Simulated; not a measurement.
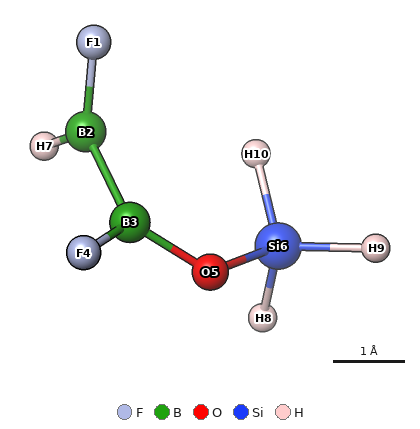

*The structure as given in the input (ball-and-stick view, seen at a tilt; atoms are numbered from 1 in the order of the input).*

Bond lengths as drawn: B–B 1.71 Å, B–F 1.32 to 1.33 Å, B–H 1.19 Å, B–O 1.36 Å, H–Si 1.44 to 1.45 Å and O–Si 1.71 Å.

# Nudged elastic band, with input and output: B2SiH4OF2

B2SiH4OF2, SMILES FBB(F)O[SiH3], computed with RKS r2SCANh-D4/STO-3G.

One setting was made poor on purpose. It belongs to a series of runs on one base structure; here: band between the two ends. Figures and captions count atoms from 1; the log counts them from 0 in places.

## Input
```yaml
crystal:
  periodic: [false, false, false]
  atoms:
    - { symbol: F, position_ang: [1.599924, 0.609501, 2.007888] }
    - { symbol: B, position_ang: [0.566915, -0.09893, 1.601684] }
    - { symbol: B, position_ang: [0.621489, -1.125213, 0.239841] }
    - { symbol: F, position_ang: [1.184585, -2.329092, 0.325481] }
    - { symbol: O, position_ang: [0.080716, -0.846057, -0.981209] }
    - { symbol: Si, position_ang: [-0.719073, 0.629831, -1.283932] }
    - { symbol: H, position_ang: [-0.418521, 0.003434, 2.257987] }
    - { symbol: H, position_ang: [-2.143725, 0.385215, -1.316674] }
    - { symbol: H, position_ang: [-0.273539, 1.098921, -2.575492] }
    - { symbol: H, position_ang: [-0.415671, 1.621289, -0.272674] }
basis:
  gaussian: { orbitals: STO-3G }
hamiltonian:
  xc: r2scanh
  dispersion: d4
neb:
  order_check: false
  images: 5
  f_tol: 0.05
  max_iterations: 60
  spring: 50.0
  final_atoms:
    - { symbol: F, position_ang: [0.9798507, 0.44212117, 2.41980232] }
    - { symbol: B, position_ang: [0.22632489, -0.31733973, 1.65241805] }
    - { symbol: B, position_ang: [0.78915386, -1.02450444, 0.20524174] }
    - { symbol: F, position_ang: [1.57231021, -2.10128302, 0.23906052] }
    - { symbol: O, position_ang: [0.46809705, -0.60569154, -1.05295569] }
    - { symbol: Si, position_ang: [-0.55571231, 0.73509066, -1.30627498] }
    - { symbol: H, position_ang: [-0.88267084, -0.49970583, 2.0372869] }
    - { symbol: H, position_ang: [-0.63091286, 1.57976662, -0.132699] }
    - { symbol: H, position_ang: [-1.87680867, 0.2562966, -1.64687233] }
    - { symbol: H, position_ang: [-0.00653203, 1.4841485, -2.41210754] }
  initial_path:
    images:
      - { positions_ang: [[1.599924, 0.609501, 2.007888], [0.566915, -0.09893, 1.601684], [0.621489, -1.125213, 0.239841], [1.184585, -2.329092, 0.325481], [0.080716, -0.846057, -0.981209], [-0.719073, 0.629831, -1.283932], [-0.418521, 0.003434, 2.257987], [-2.143725, 0.385215, -1.316674], [-0.273539, 1.098921, -2.575492], [-0.415671, 1.621289, -0.272674]] }
      - { positions_ang: [[1.39858151, 0.72589176, 2.06035211], [0.55348969, -0.18594472, 1.68724052], [0.56168689, -1.04703137, 0.24942732], [0.85203004, -2.29942511, 0.22522457], [0.35993671, -0.57172388, -0.92847273], [-0.65083685, 0.66515919, -1.33265253], [-0.19614281, -0.35652994, 2.42161406], [-1.97935235, 0.33779099, -1.10836672], [-0.40297006, 0.86501224, -2.65556121], [-0.41332277, 1.81569984, -0.61590539]] }
      - { positions_ang: [[1.19723902, 0.84228251, 2.11281621], [0.54006438, -0.27295943, 1.77279705], [0.50188478, -0.96884974, 0.25901364], [0.51947508, -2.26975823, 0.12496814], [0.63915742, -0.29739075, -0.87573645], [-0.5826007, 0.70048737, -1.38137306], [0.02623539, -0.71649388, 2.58524112], [-1.8149797, 0.29036698, -0.90005945], [-0.53240112, 0.63110349, -2.73563042], [-0.41097454, 2.01011068, -0.95913678]] }
      - { positions_ang: [[0.99589652, 0.95867327, 2.16528032], [0.52663907, -0.35997415, 1.85835357], [0.44208267, -0.89066812, 0.26859997], [0.18692012, -2.24009134, 0.02471171], [0.91837813, -0.02305763, -0.82300018], [-0.51436455, 0.73581556, -1.4300936], [0.24861358, -1.07645782, 2.74886818], [-1.65060704, 0.24294297, -0.69175217], [-0.66183219, 0.39719473, -2.81569963], [-0.40862631, 2.20452152, -1.30236817]] }
      - { positions_ang: [[0.99054791, 0.78648924, 2.25012099], [0.42653434, -0.34576268, 1.78970839], [0.55777307, -0.93528022, 0.24748056], [0.64871681, -2.1938219, 0.09616131], [0.76828444, -0.21726893, -0.89965201], [-0.52814714, 0.73557393, -1.38882072], [-0.12848123, -0.88420716, 2.51167442], [-1.31070898, 0.68855085, -0.50540111], [-1.06682435, 0.35022869, -2.42609053], [-0.27459488, 1.96439718, -1.67228129]] }
      - { positions_ang: [[0.98519931, 0.6143052, 2.33496166], [0.32642961, -0.3315512, 1.72106322], [0.67346346, -0.97989233, 0.22636115], [1.11051351, -2.14755246, 0.16761092], [0.61819074, -0.41148024, -0.97630385], [-0.54192973, 0.73533229, -1.34754785], [-0.50557603, -0.6919565, 2.27448066], [-0.97081092, 1.13415874, -0.31905006], [-1.47181651, 0.30326265, -2.03648143], [-0.14056345, 1.72427284, -2.04219441]] }
      - { positions_ang: [[0.9798507, 0.44212117, 2.41980232], [0.22632489, -0.31733973, 1.65241805], [0.78915386, -1.02450444, 0.20524174], [1.57231021, -2.10128302, 0.23906052], [0.46809705, -0.60569154, -1.05295569], [-0.55571231, 0.73509066, -1.30627498], [-0.88267084, -0.49970583, 2.0372869], [-0.63091286, 1.57976662, -0.132699], [-1.87680867, 0.2562966, -1.64687233], [-0.00653203, 1.4841485, -2.41210754]] }
```

Command:
```bash
dft run input.yaml --threads 1 --pin off --max-ram 2048MiB --backend cpu --events-out ev --progress --plain --runs-dir out
```

## The program's output
```
Engine: dft, x86_64-unknown-linux-gnu
Functional definition: r2SCANh
  parameter a = 0.1
  parameter k0 = 0.174
  parameter k1 = 0.065
  parameter a1 = 4.9479
  exchange = (1 - a)*r2scan_x(k0 = k0, k1 = k1, a1 = a1) + a*exact_x
  correlation = r2scan_c
551 factors; integrals over basis functions are off by at most 1.8e-5 eV
mean field evaluation 1: about -16560.0203 eV, gradient 2.3e1 eV
mean field evaluation 2: about -16559.0246 eV, gradient 3.2e1 eV
mean field evaluation 4: about -16561.6826 eV, gradient 1.9e0 eV
mean field evaluation 8: about -16561.6058 eV, gradient 1.3e-1 eV
mean field -16561.60583071 eV, -608.6277884188 hartree, gradient 8.9e-6 eV, S^2 0.000000; 0 other end points of the search recorded, 0 dependent functions left out
the calculation of the forces begins
reference -16561.60583592 eV, -608.6277886105 hartree; 27, 27 occupied and 11, 11 virtual orbitals, 551 factors
553 factors; integrals over basis functions are off by at most 3.1e-5 eV
mean field evaluation 16: about -16560.0200 eV, gradient 2.3e1 eV
mean field -16561.60602782 eV, -608.6277956626 hartree, gradient 9.1e-6 eV, S^2 0.000000; 0 other end points of the search recorded, 0 dependent functions left out
[... from here on the field's lines of each further geometry are left out, up to the last ...]
NEB iter   1: max|band force component| = 9.748e0 eV/Å  barrier→ = 3.6108 eV  barrier← = 3.6110 eV  Δτ_max = 0.1833 Å  (159 SCF iters)
NEB iter   2: max|band force component| = 4.722e0 eV/Å  barrier→ = 1.1796 eV  barrier← = 1.1798 eV  Δτ_max = 0.2000 Å  (130 SCF iters)
NEB iter   3: max|band force component| = 3.482e0 eV/Å  barrier→ = 1.1387 eV  barrier← = 1.1389 eV  Δτ_max = 0.1987 Å  (150 SCF iters)
NEB iter   4: max|band force component| = 1.199e0 eV/Å  barrier→ = 0.7283 eV  barrier← = 0.7285 eV  Δτ_max = 0.2000 Å  (136 SCF iters)
NEB iter   5: max|band force component| = 8.329e-1 eV/Å  barrier→ = 0.5880 eV  barrier← = 0.5883 eV  Δτ_max = 0.1976 Å  (131 SCF iters)
NEB iter   6: max|band force component| = 7.318e-1 eV/Å  barrier→ = 0.4439 eV  barrier← = 0.4441 eV  Δτ_max = 0.1991 Å  (136 SCF iters)
NEB iter   7: max|band force component| = 5.126e-1 eV/Å  barrier→ = 0.3248 eV  barrier← = 0.3251 eV  Δτ_max = 0.1543 Å  (142 SCF iters)
NEB iter   8: max|band force component| = 5.994e-1 eV/Å  barrier→ = 0.2850 eV  barrier← = 0.2853 eV  Δτ_max = 0.2000 Å  (127 SCF iters)
NEB iter   9: max|band force component| = 5.786e0 eV/Å  barrier→ = 0.3691 eV  barrier← = 0.3693 eV  Δτ_max = 0.2000 Å  (129 SCF iters)
NEB iter  10: max|band force component| = 1.053e1 eV/Å  barrier→ = 0.8510 eV  barrier← = 0.8512 eV  Δτ_max = 0.1648 Å  (133 SCF iters)
NEB iter  11: max|band force component| = 7.956e0 eV/Å  barrier→ = 0.8475 eV  barrier← = 0.8477 eV  Δτ_max = 0.1840 Å  (133 SCF iters)
NEB iter  12: max|band force component| = 6.612e0 eV/Å  barrier→ = 0.5661 eV  barrier← = 0.5664 eV  Δτ_max = 0.2000 Å  (132 SCF iters)
NEB iter  13: max|band force component| = 8.374e0 eV/Å  barrier→ = 0.2625 eV  barrier← = 0.2627 eV  Δτ_max = 0.1702 Å  (131 SCF iters)
NEB iter  14: max|band force component| = 1.287e1 eV/Å  barrier→ = 0.2997 eV  barrier← = 0.2999 eV  Δτ_max = 0.1635 Å  (132 SCF iters)
NEB iter  15: max|band force component| = 1.518e1 eV/Å  barrier→ = 0.5551 eV  barrier← = 0.5553 eV  Δτ_max = 0.1748 Å  (129 SCF iters)
NEB iter  16: max|band force component| = 1.228e1 eV/Å  barrier→ = 0.6151 eV  barrier← = 0.6153 eV  Δτ_max = 0.1923 Å  (132 SCF iters)
NEB iter  17: max|band force component| = 7.635e0 eV/Å  barrier→ = 0.5834 eV  barrier← = 0.5836 eV  Δτ_max = 0.1957 Å  (135 SCF iters)
NEB iter  18: max|band force component| = 4.089e0 eV/Å  barrier→ = 0.3644 eV  barrier← = 0.3646 eV  Δτ_max = 0.2000 Å  (137 SCF iters)
NEB iter  19: max|band force component| = 8.962e-1 eV/Å  barrier→ = 0.0822 eV  barrier← = 0.0824 eV  Δτ_max = 0.0721 Å  (140 SCF iters)
NEB iter  20: max|band force component| = 3.676e-1 eV/Å  barrier→ = 0.0430 eV  barrier← = 0.0432 eV  CI = image 2  Δτ_max = 0.0705 Å  (129 SCF iters)
NEB iter  21: max|band force component| = 4.610e-1 eV/Å  barrier→ = 0.0310 eV  barrier← = 0.0312 eV  CI = image 3  Δτ_max = 0.1159 Å  (126 SCF iters)
NEB iter  22: max|band force component| = 5.376e-1 eV/Å  barrier→ = 0.0398 eV  barrier← = 0.0400 eV  CI = image 2  Δτ_max = 0.0586 Å  (128 SCF iters)
NEB iter  23: max|band force component| = 5.283e-1 eV/Å  barrier→ = 0.0295 eV  barrier← = 0.0297 eV  CI = image 3  Δτ_max = 0.1162 Å  (127 SCF iters)
NEB iter  24: max|band force component| = 3.303e-1 eV/Å  barrier→ = 0.0287 eV  barrier← = 0.0289 eV  CI = image 3  Δτ_max = 0.0511 Å  (126 SCF iters)
NEB iter  25: max|band force component| = 1.318e-1 eV/Å  barrier→ = 0.0282 eV  barrier← = 0.0284 eV  CI = image 3  Δτ_max = 0.0495 Å  (122 SCF iters)
NEB iter  26: max|band force component| = 8.750e-2 eV/Å  barrier→ = 0.0276 eV  barrier← = 0.0279 eV  CI = image 3  Δτ_max = 0.0437 Å  (124 SCF iters)
NEB iter  27: max|band force component| = 3.436e-2 eV/Å  barrier→ = 0.0271 eV  barrier← = 0.0273 eV  CI = image 3  Δτ_max = 0.0442 Å  (119 SCF iters)
NEB iter  28: max|band force component| = 1.256e0 eV/Å  barrier→ = 0.0264 eV  barrier← = 0.0267 eV  CI = image 3  Δτ_max = 0.0221 Å  (26 SCF iters)
NEB iter  29: max|band force component| = 6.790e-1 eV/Å  barrier→ = 0.0256 eV  barrier← = 0.0258 eV  CI = image 3  Δτ_max = 0.0442 Å  (131 SCF iters)
NEB iter  30: max|band force component| = 6.244e-2 eV/Å  barrier→ = 0.0247 eV  barrier← = 0.0249 eV  CI = image 3  Δτ_max = 0.0419 Å  (130 SCF iters)
NEB iter  31: max|band force component| = 7.974e-2 eV/Å  barrier→ = 0.0236 eV  barrier← = 0.0238 eV  CI = image 3  Δτ_max = 0.0210 Å  (122 SCF iters)
NEB iter  32: max|band force component| = 6.502e-2 eV/Å  barrier→ = 0.0231 eV  barrier← = 0.0233 eV  CI = image 3  Δτ_max = 0.0210 Å  (127 SCF iters)
the calculation of the forces begins
reference -16561.60338231 eV, -608.6276984418 hartree; 27, 27 occupied and 11, 11 virtual orbitals, 553 factors
552 factors; integrals over basis functions are off by at most 2.1e-5 eV
mean field evaluation 1280: about -16561.6702 eV, gradient 3.8e-1 eV
mean field -16561.58301523 eV, -608.6269499654 hartree, gradient 1.0e-5 eV, S^2 0.000000; 1 other end points of the search recorded, 0 dependent functions left out
the calculation of the forces begins
reference -16561.58302059 eV, -608.6269501626 hartree; 27, 27 occupied and 11, 11 virtual orbitals, 552 factors
NEB iter  33: max|band force component| = 2.963e-2 eV/Å  barrier→ = 0.0225 eV  barrier← = 0.0227 eV  CI = image 3  Δτ_max = 0.0000 Å  (238 SCF iters)
```

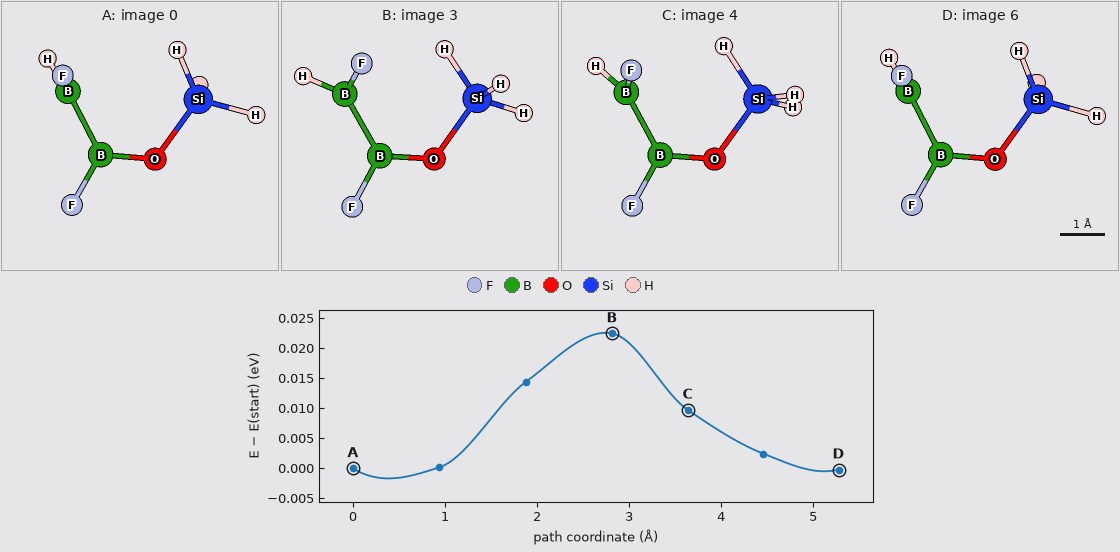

*Images of the last band (counted from 0; ball-and-stick, seen at a tilt) above the energy along the path; the line is a cubic interpolation that uses the forces.*

The highest image is number 3, 0.022 eV above the start and 0.023 eV above the end (the climbing image); start and end have the same energy. The path is 5.28 Å long. The band converged in 33 iterations.

```
Total energy: -16561.63578720 eV, -608.6288892998 hartree
Atom 0 at     0.770086     0.899163     1.978800 Å, force     0.000155    -0.009975     0.013520 eV/Å
Atom 1 at     0.325513    -0.298509     1.658122 Å, force     0.005863     0.000462    -0.016707 eV/Å
Atom 2 at     0.721755    -1.068885     0.187973 Å, force    -0.003081     0.000635     0.002996 eV/Å
Atom 3 at     1.462085    -2.175326     0.209130 Å, force     0.006983     0.000030     0.002063 eV/Å
Atom 4 at     0.314834    -0.694704    -1.060911 Å, force     0.001238     0.004542    -0.004924 eV/Å
Atom 5 at    -0.595418     0.731985    -1.294771 Å, force    -0.000218    -0.005014     0.005061 eV/Å
Atom 6 at    -0.373103    -0.823242     2.461591 Å, force    -0.008287     0.009715    -0.000775 eV/Å
Atom 7 at    -1.662627     0.838220    -0.323897 Å, force     0.001583     0.002666     0.002880 eV/Å
Atom 8 at    -1.144863     0.651092    -2.625536 Å, force    -0.004480    -0.001882    -0.000301 eV/Å
Atom 9 at     0.264841     1.889104    -1.187599 Å, force     0.000245    -0.001180    -0.003813 eV/Å
Dipole moment:    -0.126884     0.292814    -0.111672 e Å
this run last wrote the band of iteration 33 to [file]; this run last wrote the band within `neb.f_tol` of iteration 27 to [file]
```

## The last band as extended XYZ (Å, eV, eV/Å)
```
10
Properties=species:S:1:pos:R:3:forces:R:3 image=0 energy=-16561.65825
F     1.5999    0.6095    2.0079   -0.0283  -0.0156  -0.0089
B     0.5669   -0.0989    1.6017    0.0197   0.0070   0.0153
B     0.6215   -1.1252    0.2398   -0.0053   0.0066  -0.0083
F     1.1846   -2.3291    0.3255    0.0011   0.0027   0.0027
O     0.0807   -0.8461   -0.9812    0.0028  -0.0074   0.0052
Si   -0.7191    0.6298   -1.2839   -0.0124   0.0200  -0.0102
H    -0.4185    0.0034    2.2580    0.0098   0.0027  -0.0086
H    -2.1437    0.3852   -1.3167    0.0279   0.0065   0.0031
H    -0.2735    1.0989   -2.5755   -0.0088  -0.0092   0.0255
H    -0.4157    1.6213   -0.2727   -0.0067  -0.0134  -0.0159
10
Properties=species:S:1:pos:R:3:forces:R:3 image=1 energy=-16561.65809
F     1.4577    0.4432    2.2623    0.0003   0.0025   0.0003
B     0.4697   -0.1323    1.6114   -0.0020  -0.0065   0.0039
B     0.7085   -1.0860    0.2176    0.0059  -0.0037   0.0014
F     1.3708   -2.2397    0.2819   -0.0047   0.0039   0.0012
O     0.2281   -0.7846   -1.0240   -0.0019   0.0006  -0.0074
Si   -0.6915    0.6326   -1.2809   -0.0007  -0.0012   0.0017
H    -0.6168    0.0502    2.0567    0.0046   0.0058  -0.0024
H    -2.0570    0.4166   -0.8591   -0.0014  -0.0019  -0.0020
H    -0.6513    0.8899   -2.6996    0.0018   0.0012   0.0005
H    -0.1352    1.7590   -0.5635   -0.0018  -0.0006   0.0029
10
Properties=species:S:1:pos:R:3:forces:R:3 image=2 energy=-16561.64389
F     1.1718    0.6626    2.1995    0.0074   0.0019   0.0098
B     0.3756   -0.2251    1.6426    0.0001  -0.0033  -0.0069
B     0.7635   -1.0440    0.1989    0.0041  -0.0193   0.0092
F     1.5128   -2.1449    0.2323   -0.0024   0.0136   0.0070
O     0.3267   -0.7061   -1.0497    0.0049  -0.0136  -0.0230
Si   -0.6518    0.6728   -1.2921   -0.0103   0.0040  -0.0008
H    -0.6475   -0.4282    2.2109   -0.0025   0.0083  -0.0032
H    -1.8759    0.5795   -0.5284   -0.0051  -0.0040   0.0017
H    -0.9514    0.7105   -2.7022    0.0002   0.0023   0.0006
H     0.0594    1.8719   -0.9088    0.0036   0.0100   0.0057
10
Properties=species:S:1:pos:R:3:forces:R:3 image=3 energy=-16561.63578
F     0.7701    0.8992    1.9788    0.0002  -0.0100   0.0135
B     0.3255   -0.2985    1.6581    0.0059   0.0005  -0.0167
B     0.7218   -1.0689    0.1880   -0.0031   0.0006   0.0030
F     1.4621   -2.1753    0.2091    0.0070   0.0000   0.0021
O     0.3148   -0.6947   -1.0609    0.0012   0.0045  -0.0049
Si   -0.5954    0.7320   -1.2948   -0.0002  -0.0050   0.0051
H    -0.3731   -0.8232    2.4616   -0.0083   0.0097  -0.0008
H    -1.6626    0.8382   -0.3239    0.0016   0.0027   0.0029
H    -1.1449    0.6511   -2.6255   -0.0045  -0.0019  -0.0003
H     0.2648    1.8891   -1.1876    0.0002  -0.0012  -0.0038
10
Properties=species:S:1:pos:R:3:forces:R:3 image=4 energy=-16561.64850
F     0.9650    0.7084    2.1885   -0.0152  -0.0223  -0.0044
B     0.3034   -0.2960    1.6511    0.0239   0.0292   0.0034
B     0.7704   -1.0355    0.1871    0.0087  -0.0115  -0.0065
F     1.5616   -2.1066    0.2095   -0.0018   0.0033  -0.0017
O     0.3636   -0.6672   -1.0631   -0.0080   0.0129   0.0117
Si   -0.6093    0.7167   -1.2950    0.0046  -0.0136   0.0000
H    -0.6428   -0.6739    2.2602   -0.0133  -0.0049   0.0017
H    -1.4194    1.0019   -0.1301    0.0030   0.0032   0.0023
H    -1.4538    0.4515   -2.4340   -0.0053  -0.0031   0.0002
H     0.2443    1.8496   -1.5713    0.0033   0.0068  -0.0067
10
Properties=species:S:1:pos:R:3:forces:R:3 image=5 energy=-16561.65579
F     1.0080    0.5821    2.3004    0.0012  -0.0001   0.0016
B     0.2823   -0.3100    1.6596   -0.0060   0.0009   0.0021
B     0.7738   -1.0305    0.1939    0.0056  -0.0086   0.0074
F     1.5560   -2.1087    0.2116   -0.0022   0.0058   0.0010
O     0.3935   -0.6367   -1.0549    0.0044  -0.0042  -0.0155
Si   -0.5933    0.7307   -1.3046   -0.0016   0.0044   0.0044
H    -0.7434   -0.6085    2.1792   -0.0001   0.0006  -0.0024
H    -1.0269    1.3161   -0.0536    0.0018   0.0024   0.0011
H    -1.7394    0.3130   -2.0769   -0.0015  -0.0009   0.0025
H     0.1724    1.7012   -2.0519   -0.0015  -0.0004  -0.0023
10
Properties=species:S:1:pos:R:3:forces:R:3 image=6 energy=-16561.65846
F     0.9799    0.4421    2.4198   -0.0182  -0.0141  -0.0143
B     0.2263   -0.3173    1.6524    0.0238   0.0053   0.0100
B     0.7892   -1.0245    0.2052    0.0022  -0.0006  -0.0049
F     1.5723   -2.1013    0.2391   -0.0052   0.0053   0.0049
O     0.4681   -0.6057   -1.0530    0.0057  -0.0088   0.0022
Si   -0.5557    0.7351   -1.3063   -0.0215   0.0195  -0.0096
H    -0.8827   -0.4997    2.0373   -0.0017   0.0035  -0.0002
H    -0.6309    1.5798   -0.1327   -0.0006  -0.0045  -0.0119
H    -1.8768    0.2563   -1.6469    0.0236   0.0067   0.0063
H    -0.0065    1.4841   -2.4121   -0.0082  -0.0123   0.0176
```

## Summary

```json
{"quantity": "outcome", "value": "converged"}
{"quantity": "highest image above the start", "value": "0.022 eV"}
{"quantity": "highest image above the end", "value": "0.023 eV"}
{"quantity": "hardware", "value": "1 thread of Intel Xeon (Sapphire Rapids), 64 GiB of memory available, shared host"}
{"quantity": "wall time", "value": "6.6 min"}
{"quantity": "peak memory", "value": "0.14 GiB"}
```

## Remarks

A deliberately poor setting: spring. Whether the highest image is a saddle point, and of what order, was not checked.
